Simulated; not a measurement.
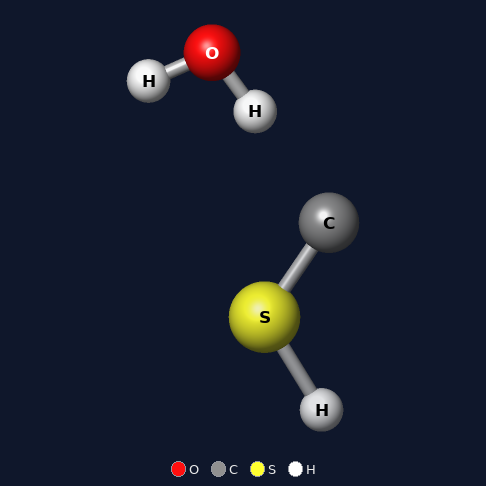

State: charge −1, singlet. The computed structure is the end point of a PBE0-D4/def2-TZVPD optimisation. No frequency run is at hand to confirm it as a minimum. Properties computed with RHF-CCSD(T), frozen core/def2-TZVPPD.

> Estimate the T1 diagnostic.

0.026.

Timing: the CCSD(T)/def2-TZVPPD run behind this (6 atoms in its input) took 35 s of wall time on 2 threads of Arm Neoverse V2. The host was shared with other jobs. The program was a development build.
